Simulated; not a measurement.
# A two-dimensional sheet of TaO₂ of the 1H type: a line through an energy map

One line of a two-coordinate grid on a two-dimensional sheet of TaO₂ of the 1H type (3 atoms in the cell): thickness: height of O2 above O3, all heights scaled alike is varied, at lattice constant a of the sheet (both vectors scaled alike) = 2.788 Å.

Program: an electronic-structure code. Level of theory: DFT PBE+D3(BJ), scalar-relativistic, plane waves, PAW. These are calculated values, not measurements.

17 further runs of the same task are left out: 17 set aside as unsound or not needed.

## (1) Starting point

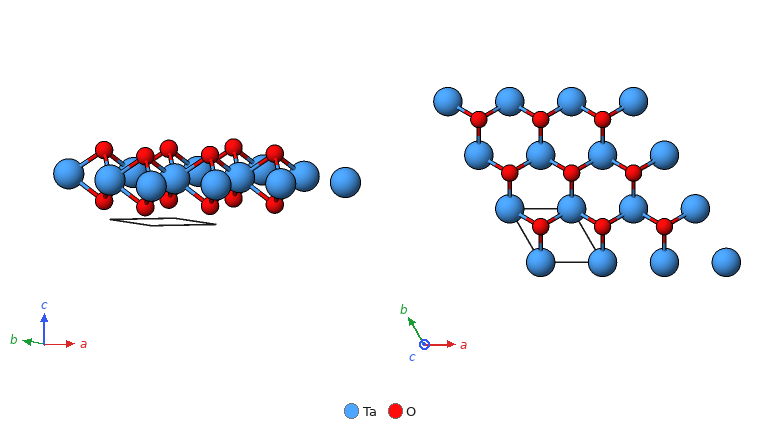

The starting structure, seen from the side (left, normal up) and from above (right) (tantalum blue, oxygen red; 3×3 surface cells (two deep in side views), with atoms on the cell's edges repeated; the outline under the slab is one cell, and the vacuum is left out).

Structure file:

```cif
data_structure
_symmetry_space_group_name_H-M 'P 1'
_symmetry_Int_Tables_number 1
_cell_length_a 2.7880
_cell_length_b 2.7880
_cell_length_c 32.0000
_cell_angle_alpha 90.000
_cell_angle_beta 90.000
_cell_angle_gamma 120.000
_cell_volume 215.41
loop_
_atom_site_label
_atom_site_type_symbol
_atom_site_fract_x
_atom_site_fract_y
_atom_site_fract_z
_atom_site_occupancy
Ta1 Ta 0.00000 0.00000 0.50000 1
O1 O 0.33333 0.66667 0.53409 1
O2 O 0.33333 0.66667 0.46591 1
```

This is the geometry of the first run shown, built on a cell relaxed beforehand with the same method.

## (2) Plan of the line

Atoms count from 1 in the order of the input.

The lattice constant and the thickness of a sheet are varied, nothing relaxed.

First coordinate, lattice constant a of the sheet (both vectors scaled alike): 7 values from 2.788 to 3.144 Å. Second coordinate, thickness: height of O2 above O3, all heights scaled alike: 7 values from 2.182 to 2.551 Å.

Nothing else is relaxed. Points are written as (first, second).

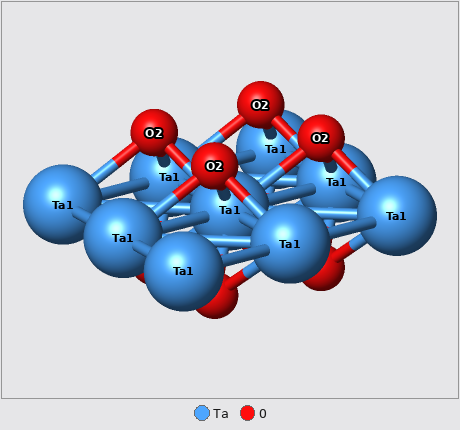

The geometry at (2.788 Å, 2.182 Å).

## (3) Grid point (2.788 Å, 2.182 Å)

Along c the cell is not periodic, so the sheet has no images above or below.

The input, input.yaml:

```yaml
crystal:
  lattice:
    - [2.788, 0.0, 0.0]
    - [-1.394, 2.4144788258, 0.0]
    - [0.0, 0.0, 32.0]
  atoms:
    - { symbol: Ta, position: [0.0, 0.0, 0.5] }
    - { symbol: O, position: [0.3333333333, 0.6666666667, 0.53409375] }
    - { symbol: O, position: [0.3333333333, 0.6666666667, 0.46590625] }
  periodic: [true, true, false]
basis:
  ecutwfc: 420
kpoints:
  mp_grid: { grid: [18, 18, 1] }
hamiltonian:
  xc: pbe
  dispersion: d3bj
scf:
  occupations: { method: gaussian, width: 0.1 }
output:
  forces: true
  stress: true
  eigenvalues: true
```

On the command line:

```
$ dft run input.yaml --threads 1 --pin off --max-ram 3072MiB --backend cpu --events-out ev --progress --plain --runs-dir out
```

Log (excerpt; [...] marks lines left out):

```text
Warning: RAYON_NUM_THREADS=1 ignored (pool sized by the plan → 1); use --threads N
[...]
Pseudopotentials: kind: paw
Pseudopotential: Ta, paw, valence charge 13, recommended cutoff 420 eV (normal), Ta.paw
Pseudopotential: O, paw, valence charge 6, recommended cutoff 420 eV (normal), O.paw
Functional definition: PBE
[...]
Crystal: 3 atoms, lattice volume = 215.410 Å³
Basis set: ecut = 420 eV, 4235 PW (Γ), exchange–correlation on 40×40×432 points (8 copies of the dense FFT grid, shifted against one another)
Bands: 17, of which v1, the nominal top of the filled ones, is band 13 counted from 1 (12 counted from 0)
Symmetry: 12 space group operations
Space group: P-6m2 (ITA 187), of the structure as read, at distance tolerance 6.0e-5 Å
k-points: 37 of 324 (time reversal used)
[...]
SCF iter   1: F=—  HF=-11068.237379 eV  |F-HF|=—  |Δ(HF+E_count)|=         —  Δρ=3.79e-3  dr2=2.61e-2  ethr=1.77e-3  ⟨swp⟩=12.1  Hψ=5930  notcnv=0
[...]
SCF iter   7: F=-11068.233551 eV  HF=-11068.233550 eV  |F-HF|=1.14e-6  |Δ(HF+E_count)|=   4.98e-6  Δρ=5.91e-6  dr2=3.20e-8  ethr=4.00e-10  ⟨swp⟩=18.0  Hψ=5378  notcnv=0
[...]
SCF converged after 7 iterations
Free energy (F): -11068.233551 eV
[...]
E sigma→0 (E₀):  -11068.227582 eV
Entropy (-TS):   -0.011938 eV (-3.979 meV/atom)
Fermi energy:    -6.303455 eV
[...]
--- Forces (eV/Å), atoms counted from 1 ---
  atom   1  Ta     0.00000000    -0.00000000     0.00000000
  atom   2  O     -0.00000000    -0.00000000     5.21273247
  atom   3  O     -0.00000000    -0.00000000    -5.21273247
[...]
--- 2D stress c σ (N/m, compression-positive) ---
       34.866492       0.000000       0.000000
        0.000000      34.866492       0.000000
        0.000000       0.000000       0.000000
  P = ½ c Tr σ = 34.8665 N/m
--- Band table (eV; the first three rows and the last of 37) ---
  k-point 0: bands = ["-74.2363", "-41.3818", "-40.2838", "-40.2838", "-27.5711", "-24.3396", "-14.3294", "-12.4995", "-12.4995", "-10.7280", "-10.7280", "-9.1270", "-4.1359", "-1.6244 (-1.6244°)", "-1.3805", "-1.3805", "-0.7051"]
[...]
  ° read free of the cell's end (the report's vacuum.weakly_bound_levels)
```

Run time: 7.3 s. Hardware: 1 thread of Intel Xeon 6975P-C (Granite Rapids), shared host; peak memory 0.49 GiB.

Read from this run: work function 6.30 eV.

## (4) The run at (2.788 Å, 2.243 Å)

input.yaml: that of step 3 with these lines changed.

```diff
@@ -7,4 +7,4 @@
     - { symbol: Ta, position: [0.0, 0.0, 0.5] }
-    - { symbol: O, position: [0.3333333333, 0.6666666667, 0.53409375] }
-    - { symbol: O, position: [0.3333333333, 0.6666666667, 0.46590625] }
+    - { symbol: O, position: [0.3333333333, 0.6666666667, 0.535046875] }
+    - { symbol: O, position: [0.3333333333, 0.6666666667, 0.464953125] }
   periodic: [true, true, false]
```

On the command line:

```
$ dft run input.yaml --threads 1 --pin off --max-ram 3072MiB --backend cpu --events-out ev --progress --plain --runs-dir out
```

Log (excerpt; [...] marks lines left out):

```text
[...]
SCF converged after 7 iterations
Free energy (F): -11068.511174 eV
[...]
E sigma→0 (E₀):  -11068.504567 eV
Entropy (-TS):   -0.013214 eV (-4.405 meV/atom)
Fermi energy:    -6.491236 eV
[...]
--- Forces (eV/Å), atoms counted from 1 ---
  atom   1  Ta     0.00000000    -0.00000000     0.00000000
  atom   2  O     -0.00000000    -0.00000000     3.91877155
  atom   3  O      0.00000000    -0.00000000    -3.91877155
[...]
--- 2D stress c σ (N/m, compression-positive) ---
       31.717601      -0.000000       0.000000
       -0.000000      31.717601       0.000000
        0.000000       0.000000       0.000000
  P = ½ c Tr σ = 31.7176 N/m
--- Band table (eV; the first three rows and the last of 37) ---
  k-point 0: bands = ["-74.3875", "-41.4819", "-40.4110", "-40.4110", "-27.4663", "-24.4816", "-14.3075", "-12.3158", "-12.3158", "-10.6538", "-10.6538", "-9.2949", "-4.4185", "-1.7996 (-1.7996°)", "-1.7996 (-1.7996°)", "-1.7798", "-0.8661"]
[...]
  ° read free of the cell's end (the report's vacuum.weakly_bound_levels)
```

Wall time 7.7 s (1 thread of Intel Xeon 6975P-C (Granite Rapids), shared host); peak memory 0.49 GiB.

This gives work function 6.49 eV.

## (5) The run at (2.788 Å, 2.305 Å)

input.yaml: that of step 4 with these lines changed.

```diff
@@ -7,4 +7,4 @@
     - { symbol: Ta, position: [0.0, 0.0, 0.5] }
-    - { symbol: O, position: [0.3333333333, 0.6666666667, 0.535046875] }
-    - { symbol: O, position: [0.3333333333, 0.6666666667, 0.464953125] }
+    - { symbol: O, position: [0.3333333333, 0.6666666667, 0.536015625] }
+    - { symbol: O, position: [0.3333333333, 0.6666666667, 0.463984375] }
   periodic: [true, true, false]
```

On the command line:

```
$ dft run input.yaml --threads 1 --pin off --max-ram 3072MiB --backend cpu --events-out ev --progress --plain --runs-dir out
```

Log (excerpt; [...] marks lines left out):

```text
[...]
SCF converged after 7 iterations
Free energy (F): -11068.717755 eV
[...]
E sigma→0 (E₀):  -11068.710872 eV
Entropy (-TS):   -0.013766 eV (-4.589 meV/atom)
Fermi energy:    -6.674711 eV
[...]
--- Forces (eV/Å), atoms counted from 1 ---
  atom   1  Ta     0.00000000    -0.00000000     0.00000000
  atom   2  O      0.00000000    -0.00000000     2.76734816
  atom   3  O     -0.00000000    -0.00000000    -2.76734816
[...]
--- 2D stress c σ (N/m, compression-positive) ---
       28.710084      -0.000000       0.000000
       -0.000000      28.710084       0.000000
        0.000000       0.000000       0.000000
  P = ½ c Tr σ = 28.7101 N/m
--- Band table (eV; the first three rows and the last of 37) ---
  k-point 0: bands = ["-74.5568", "-41.5916", "-40.5612", "-40.5612", "-27.3784", "-24.6211", "-14.3015", "-12.1483", "-12.1483", "-10.5816", "-10.5816", "-9.4532", "-4.7329", "-2.2207", "-2.2207", "-1.9339", "-1.0410"]
[...]
```

It took 7.5 s on 1 thread of Intel Xeon 6975P-C (Granite Rapids), shared host; peak memory 0.49 GiB.

This gives work function 6.67 eV.

## (6) The run at (2.788 Å, 2.366 Å)

input.yaml: that of step 5 with these lines changed.

```diff
@@ -7,4 +7,4 @@
     - { symbol: Ta, position: [0.0, 0.0, 0.5] }
-    - { symbol: O, position: [0.3333333333, 0.6666666667, 0.536015625] }
-    - { symbol: O, position: [0.3333333333, 0.6666666667, 0.463984375] }
+    - { symbol: O, position: [0.3333333333, 0.6666666667, 0.53696875] }
+    - { symbol: O, position: [0.3333333333, 0.6666666667, 0.46303125] }
   periodic: [true, true, false]
```

On the command line:

```
$ dft run input.yaml --threads 1 --pin off --max-ram 3072MiB --backend cpu --events-out ev --progress --plain --runs-dir out
```

Log (excerpt; [...] marks lines left out):

```text
[...]
SCF converged after 7 iterations
Free energy (F): -11068.854581 eV
[...]
E sigma→0 (E₀):  -11068.848232 eV
Entropy (-TS):   -0.012698 eV (-4.233 meV/atom)
Fermi energy:    -6.842255 eV
[...]
--- Forces (eV/Å), atoms counted from 1 ---
  atom   1  Ta     0.00000000    -0.00000000     0.00000000
  atom   2  O     -0.00000000    -0.00000000     1.73119947
  atom   3  O      0.00000000    -0.00000000    -1.73119947
[...]
--- 2D stress c σ (N/m, compression-positive) ---
       26.048251       0.000000       0.000000
        0.000000      26.048251       0.000000
        0.000000       0.000000       0.000000
  P = ½ c Tr σ = 26.0483 N/m
--- Band table (eV; the first three rows and the last of 37) ---
  k-point 0: bands = ["-74.7244", "-41.7008", "-40.7115", "-40.7115", "-27.2976", "-24.7457", "-14.3022", "-11.9892", "-11.9892", "-10.5055", "-10.5055", "-9.5919", "-5.0511", "-2.6161", "-2.6161", "-2.0752", "-1.2135"]
[...]
```

Run time: 8.3 s. Hardware: 1 thread of Intel Xeon 6975P-C (Granite Rapids), shared host; peak memory 0.49 GiB.

Read from this run: work function 6.84 eV.

## (7) Grid point (2.788 Å, 2.428 Å)

input.yaml: that of step 6 with these lines changed.

```diff
@@ -7,4 +7,4 @@
     - { symbol: Ta, position: [0.0, 0.0, 0.5] }
-    - { symbol: O, position: [0.3333333333, 0.6666666667, 0.53696875] }
-    - { symbol: O, position: [0.3333333333, 0.6666666667, 0.46303125] }
+    - { symbol: O, position: [0.3333333333, 0.6666666667, 0.5379375] }
+    - { symbol: O, position: [0.3333333333, 0.6666666667, 0.4620625] }
   periodic: [true, true, false]
```

On the command line:

```
$ dft run input.yaml --threads 1 --pin off --max-ram 3072MiB --backend cpu --events-out ev --progress --plain --runs-dir out
```

Log (excerpt; [...] marks lines left out):

```text
Warning: RAYON_NUM_THREADS=1 ignored (pool sized by the plan → 1); use --threads N
[...]
Pseudopotentials: kind: paw
Pseudopotential: Ta, paw, valence charge 13, recommended cutoff 420 eV (normal), Ta.paw
Pseudopotential: O, paw, valence charge 6, recommended cutoff 420 eV (normal), O.paw
Functional definition: PBE
[...]
Crystal: 3 atoms, lattice volume = 215.410 Å³
Basis set: ecut = 420 eV, 4235 PW (Γ), exchange–correlation on 40×40×432 points (8 copies of the dense FFT grid, shifted against one another)
Bands: 17, of which v1, the nominal top of the filled ones, is band 13 counted from 1 (12 counted from 0)
Symmetry: 12 space group operations
Space group: P-6m2 (ITA 187), of the structure as read, at distance tolerance 6.0e-5 Å
k-points: 37 of 324 (time reversal used)
[...]
SCF iter   1: F=—  HF=-11068.932123 eV  |F-HF|=—  |Δ(HF+E_count)|=         —  Δρ=3.76e-3  dr2=2.66e-2  ethr=1.77e-3  ⟨swp⟩=12.7  Hψ=5803  notcnv=0
[...]
SCF iter   7: F=-11068.931214 eV  HF=-11068.931213 eV  |F-HF|=1.09e-6  |Δ(HF+E_count)|=   1.56e-5  Δρ=6.10e-6  dr2=3.20e-8  ethr=4.00e-10  ⟨swp⟩=13.9  Hψ=5667  notcnv=0
[...]
SCF converged after 7 iterations
Free energy (F): -11068.931214 eV
[...]
E sigma→0 (E₀):  -11068.925011 eV
Entropy (-TS):   -0.012406 eV (-4.135 meV/atom)
Fermi energy:    -7.007867 eV
[...]
--- Forces (eV/Å), atoms counted from 1 ---
  atom   1  Ta    -0.00000000    -0.00000000     0.00000000
  atom   2  O      0.00000000    -0.00000000     0.75442401
  atom   3  O      0.00000000    -0.00000000    -0.75442401
[...]
--- 2D stress c σ (N/m, compression-positive) ---
       23.643620       0.000000       0.000000
        0.000000      23.643620       0.000000
        0.000000       0.000000       0.000000
  P = ½ c Tr σ = 23.6436 N/m
--- Band table (eV; the first three rows and the last of 37) ---
  k-point 0: bands = ["-74.8891", "-41.8094", "-40.8592", "-40.8592", "-27.2158", "-24.8564", "-14.3060", "-11.8280", "-11.8280", "-10.4200", "-10.4200", "-9.7154", "-5.3750", "-2.9938", "-2.9938", "-2.2058", "-1.3842"]
[...]
```

Wall time 7.7 s (1 thread of Intel Xeon 6975P-C (Granite Rapids), shared host); peak memory 0.49 GiB.

From the log: work function 7.01 eV.

## (8) The run at (2.788 Å, 2.551 Å)

input.yaml: that of step 7 with these lines changed.

```diff
@@ -7,4 +7,4 @@
     - { symbol: Ta, position: [0.0, 0.0, 0.5] }
-    - { symbol: O, position: [0.3333333333, 0.6666666667, 0.5379375] }
-    - { symbol: O, position: [0.3333333333, 0.6666666667, 0.4620625] }
+    - { symbol: O, position: [0.3333333333, 0.6666666667, 0.539859375] }
+    - { symbol: O, position: [0.3333333333, 0.6666666667, 0.460140625] }
   periodic: [true, true, false]
```

On the command line:

```
$ dft run input.yaml --threads 1 --pin off --max-ram 3072MiB --backend cpu --events-out ev --progress --plain --runs-dir out
```

Log (excerpt; [...] marks lines left out):

```text
Warning: RAYON_NUM_THREADS=1 ignored (pool sized by the plan → 1); use --threads N
[...]
Pseudopotentials: kind: paw
Pseudopotential: Ta, paw, valence charge 13, recommended cutoff 420 eV (normal), Ta.paw
Pseudopotential: O, paw, valence charge 6, recommended cutoff 420 eV (normal), O.paw
Functional definition: PBE
[...]
Crystal: 3 atoms, lattice volume = 215.410 Å³
Basis set: ecut = 420 eV, 4235 PW (Γ), exchange–correlation on 40×40×432 points (8 copies of the dense FFT grid, shifted against one another)
Bands: 17, of which v1, the nominal top of the filled ones, is band 13 counted from 1 (12 counted from 0)
Symmetry: 12 space group operations
Space group: P-6m2 (ITA 187), of the structure as read, at distance tolerance 6.0e-5 Å
k-points: 37 of 324 (time reversal used)
[...]
SCF iter   1: F=—  HF=-11068.917845 eV  |F-HF|=—  |Δ(HF+E_count)|=         —  Δρ=3.84e-3  dr2=3.35e-2  ethr=1.77e-3  ⟨swp⟩=13.2  Hψ=5834  notcnv=0
[...]
SCF iter   7: F=-11068.916711 eV  HF=-11068.916710 eV  |F-HF|=7.57e-7  |Δ(HF+E_count)|=   1.66e-5  Δρ=5.74e-6  dr2=3.46e-8  ethr=4.00e-10  ⟨swp⟩=13.1  Hψ=5519  notcnv=0
[...]
SCF converged after 7 iterations
Free energy (F): -11068.916711 eV
[...]
E sigma→0 (E₀):  -11068.910058 eV
Entropy (-TS):   -0.013306 eV (-4.435 meV/atom)
Fermi energy:    -7.342913 eV
[...]
--- Forces (eV/Å), atoms counted from 1 ---
  atom   1  Ta    -0.00000000    -0.00000000     0.00000000
  atom   2  O      0.00000000    -0.00000000    -0.93856154
  atom   3  O      0.00000000    -0.00000000     0.93856154
[...]
--- 2D stress c σ (N/m, compression-positive) ---
       19.535723       0.000000       0.000000
        0.000000      19.535723       0.000000
        0.000000       0.000000       0.000000
  P = ½ c Tr σ = 19.5357 N/m
--- Band table (eV; the first three rows and the last of 37) ---
  k-point 0: bands = ["-75.2058", "-42.0186", "-41.1465", "-41.1465", "-27.0573", "-25.0362", "-14.3291", "-11.5179", "-11.5179", "-10.2343", "-10.2343", "-9.9209", "-6.0128", "-3.6836", "-3.6836", "-2.4361", "-1.7138"]
[...]
```

Run time: 7.7 s. Hardware: 1 thread of Intel Xeon 6975P-C (Granite Rapids), shared host; peak memory 0.49 GiB.

Read from this run: work function 7.34 eV.

## (9) The same system, input altered

input.yaml: that of step 8 with these lines changed.

```diff
@@ -2,5 +2,5 @@
   lattice:
-    - [2.788, 0.0, 0.0]
-    - [-1.394, 2.4144788258, 0.0]
-    - [0.0, 0.0, 32.0]
+    - [1.9516, 0.0, 0.0]
+    - [-0.9758, 1.69013518, 0.0]
+    - [0.0, 0.0, 22.4]
   atoms:
@@ -19,5 +19,6 @@
   occupations: { method: gaussian, width: 0.1 }
+  max_iter: 60
 output:
   forces: true
+  eigenvalues: true
   stress: true
-  eigenvalues: true
```

On the command line:

```
$ dft run input.yaml --threads 1 --pin off --max-ram 3072MiB --backend cpu --events-out ev --progress --plain --runs-dir out
```

Log (excerpt; [...] marks lines left out):

```text
Warning: crystal.periodic: the lattice vector that does not repeat stood 0.000° off the slab's normal, 22.400 Å along it as the deck builds it. The run solves the slab on a vector along the normal, 27.371 Å long, with every atom where it was (on the deck's vector they left 20.61 Å outside [...]
Warning: RAYON_NUM_THREADS=1 ignored (pool sized by the plan → 1); use --threads N
[...]
Pseudopotentials: kind: paw
Pseudopotential: Ta, paw, valence charge 13, recommended cutoff 420 eV (normal), Ta.paw
Pseudopotential: O, paw, valence charge 6, recommended cutoff 420 eV (normal), O.paw
Functional definition: PBE
[...]
Crystal: 3 atoms, lattice volume = 90.284 Å³
Basis set: ecut = 420 eV, 1825 PW (Γ), exchange–correlation on 30×30×384 points (8 copies of the dense FFT grid, shifted against one another)
Bands: 17, of which v1, the nominal top of the filled ones, is band 13 counted from 1 (12 counted from 0)
Symmetry: 12 space group operations
Space group: P-6m2 (ITA 187), of the structure as read, at distance tolerance 4.5e-5 Å
[...]
SCF converged after 17 iterations
an eigenvalue changed by more than its tolerance at an iteration that met the thresholds in force, so the SCF went on 1 time: the last check found none over its tolerance
Free energy (F): -10987.789623 eV
[...]
E sigma→0 (E₀):  -10987.788574 eV
Entropy (-TS):   -0.002097 eV (-0.699 meV/atom)
Fermi energy:    -1.992072 eV
[...]
--- Forces (eV/Å), atoms counted from 1 ---
  atom   1  Ta    -0.00000000     0.00000000     0.00000000
  atom   2  O     -0.00000000     0.00000000    87.22154109
  atom   3  O     -0.00000000     0.00000000   -87.22154109
[...]
--- 2D stress c σ (N/m, compression-positive) ---
     1063.499624       0.000000       0.000000
        0.000000    1063.499624       0.000000
        0.000000       0.000000       0.000000
  P = ½ c Tr σ = 1063.4996 N/m
--- Band table (eV; the first three rows and the last of 37) ---
  k-point 0: bands = ["-80.1278", "-50.9677", "-34.8311", "-34.8311", "-28.4557", "-19.6869", "-19.1075", "-16.3738", "-16.3738", "-12.0350", "-12.0350", "-7.3395", "-4.1112", "-0.8118 (-0.8130°)", "-0.5312 (-0.5355°)", "0.4650", "0.5404"]
[...]
  ° read free of the cell's end (the report's vacuum.weakly_bound_levels)
```

It took 20 s on 1 thread of Intel Xeon 6975P-C (Granite Rapids), shared host; peak memory 0.4 GiB.

## (10) A look at that input

The run converged and reported no error, with warnings (slab cell height set). It gives a largest force of 87.2 eV/Å, far from the sound run.

The structure was scaled down until the atoms press into each other. The shortest distance in the input is 1.44 Å, between atoms 1 (Ta) and 3 (O).

The cure: restore the intended size.

| run | ending | energy change | gap (eV) | force (eV/Å) | cycles | time |
| --- | --- | --- | --- | --- | --- | --- |
| step 8 | converged | 0 | 0.00 | 0.94 | 7 | 7.7 s |
| altered | converged | +27.04 eV/atom | 0.00 | 87.22 | 17 | 20 s |

Changing the structure moves the energy by +27.04 eV/atom, and the largest force goes from 0.94 to 87.22 eV/Å. Cost: 17 SCF cycles against 7, 20 s against 7.7 s.

## (11) The line in numbers

| thickness: height of O2 above O3, all heights scaled alike (Å) | step | energy (meV/atom) | slope (meV/atom per Å) | work function of the top face (eV) |
| --- | --- | --- | --- | --- |
| 2.182 | 3 | 239 | −1738 | 6.30 |
| 2.243 | 4 | 146 | −1306 | 6.49 |
| 2.305 | 5 | 77 | −922 | 6.67 |
| 2.366 | 6 | 32 | −577 | 6.84 |
| 2.428 | 7 | 6 | −251 | 7.01 |
| 2.489 | – | 0 | 41 | 7.17 |
| 2.551 | 8 | 11 | 313 | 7.34 |

Energies count from the lowest point of the line. Rows without a step come from runs not printed here or follow by symmetry. Slopes come from the forces (and the stress, where the cell changes), not from differences of energies.

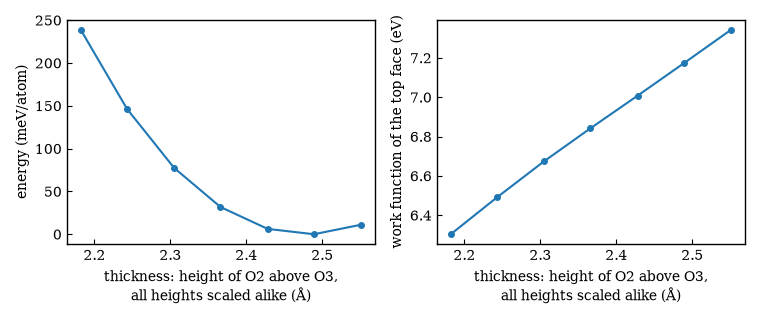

Energy and work function of the top face along the line.

```csv
run,outcome
"step 9, run with an altered structure (against step 8)","converged, 17 SCF cycles; not a sound result"
```

What this shows: Along the line the energy is lowest at 2.489 Å. Energies and slopes round the minimum, fitted together, put the minimum at 2.4800 Å, with a curvature of about 4600 meV/atom per Å². The highest point computed, at 2.182 Å, lies 239 meV/atom above the lowest. This is one cut through a surface in two coordinates; the map's lowest point lies off it. Spin-orbit coupling is left out for Ta. The final runs have no spin polarisation, so no magnetic state was tried and one may lie lower.
